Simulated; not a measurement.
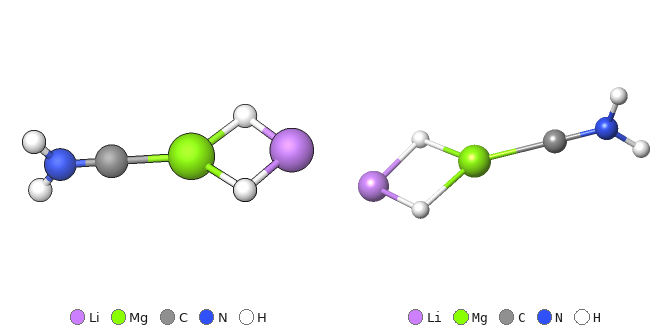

Both panels show the same species.

Give the formula.

Answer. CH₄LiMgN, 8 atoms: 1 carbon, 4 hydrogen, 1 lithium, 1 magnesium and 1 nitrogen.

How many bonds of each kind are drawn?

Answer. 2 Li–H, 2 Mg–H, 2 N–H, 1 C–Mg, 1 C–N. Sticks follow a distance rule.

The parts below concern this one geometry. Atoms keep their numbers from picture to picture. Computed geometry: PBE0-D4/def2-TZVP optimisation. No frequency run is at hand to confirm it as a minimum.

## Geometry

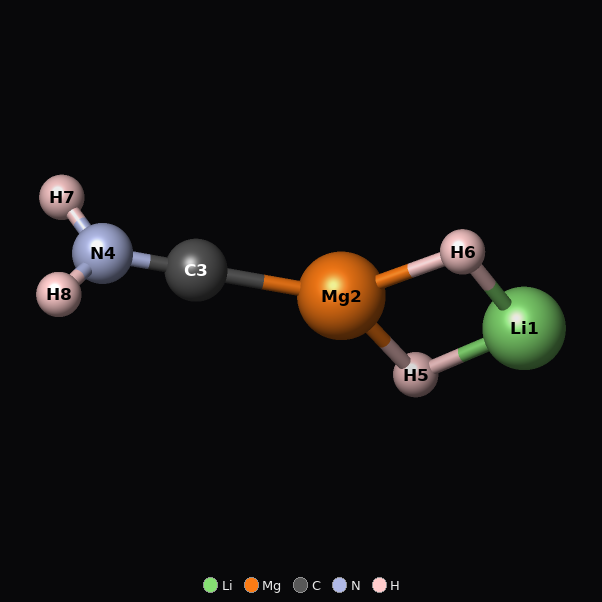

No frequency run is at hand to confirm it as a minimum.

List the bonds and their lengths.

```json
{"bond": "Li1–H5", "length (Å)": "1.736"}
{"bond": "Li1–H6", "length (Å)": "1.736"}
{"bond": "Mg2–C3", "length (Å)": "1.982"}
{"bond": "Mg2–H5", "length (Å)": "1.857"}
{"bond": "Mg2–H6", "length (Å)": "1.857"}
{"bond": "C3–N4", "length (Å)": "1.275"}
{"bond": "N4–H7", "length (Å)": "1.026"}
{"bond": "N4–H8", "length (Å)": "1.026"}
```

## Charges

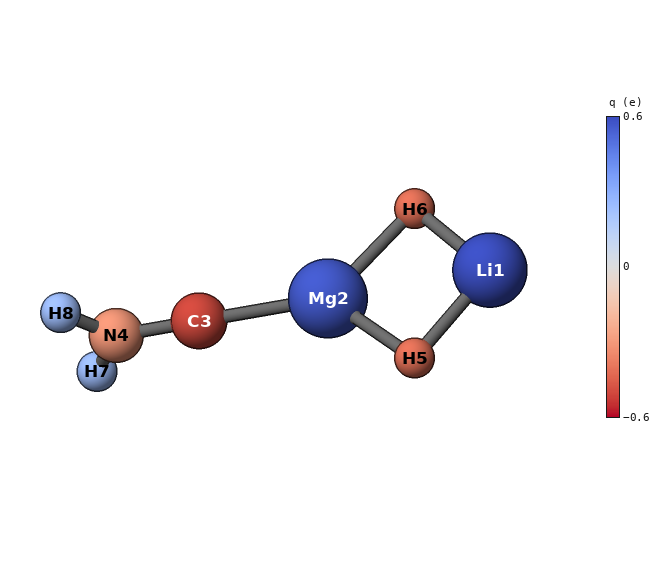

Atoms are coloured by their Mulliken charges. No frequency run is at hand to confirm it as a minimum. Method: RKS PBE0-D4/def2-TZVP.

Which atom carries the highest charge (most positive or least negative)?

Answer. Li1 (0.59 e).

And the lowest?

Answer. C3 (−0.50 e).

Give the Mulliken charges atom by atom.

| atom | value (e) |
| --- | --- |
| Li1 | 0.59 |
| Mg2 | 0.56 |
| C3 | −0.50 |
| N4 | −0.30 |
| H5 | −0.40 |
| H6 | −0.40 |
| H7 | 0.23 |
| H8 | 0.23 |

## Electronic properties

No frequency run is at hand to confirm it as a minimum. Method: RKS PBE0-D4/def2-TZVPP.

What is the LUMO energy (Kohn–Sham orbital)?

Answer. −0.74 eV.

Give the HOMO energy (Kohn–Sham orbital) at this level.

Answer. −3.72 eV.

Give the dispersion correction at this level.

Answer. −10.0 kJ/mol.

## Dipole moment

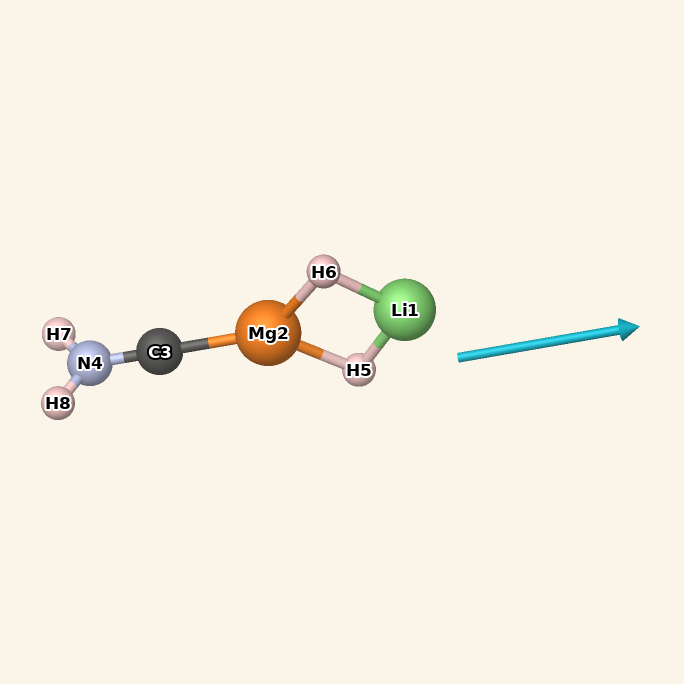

The arrow beside the molecule shows the direction of the dipole moment, from the negative to the positive end (its length means nothing). No frequency run is at hand to confirm it as a minimum. Level of theory: RKS PBE0-D4/def2-TZVP.

How large is the dipole moment?

Answer. 2.34 D; it points from the side of H7, H8 to the side of Li1 (the outermost atoms at the two ends).

Mulliken values depend strongly on the basis set and can even reverse the polarity of a bond.

Wall-clock times with 8 atoms in the input: PBE0-D4/def2-TZVPP, 3.8 s; PBE0-D4/def2-TZVP, 49 s. They ran on 2 threads of Arm Neoverse N1. Launch command: `dft run in.yaml --threads 2 --pin off --events-out ev --progress --plain --max-ram 4352MiB`. The times give a sense of scale, and aren't a controlled comparison. The hosts were shared, so the times are rough. The program was a development build.
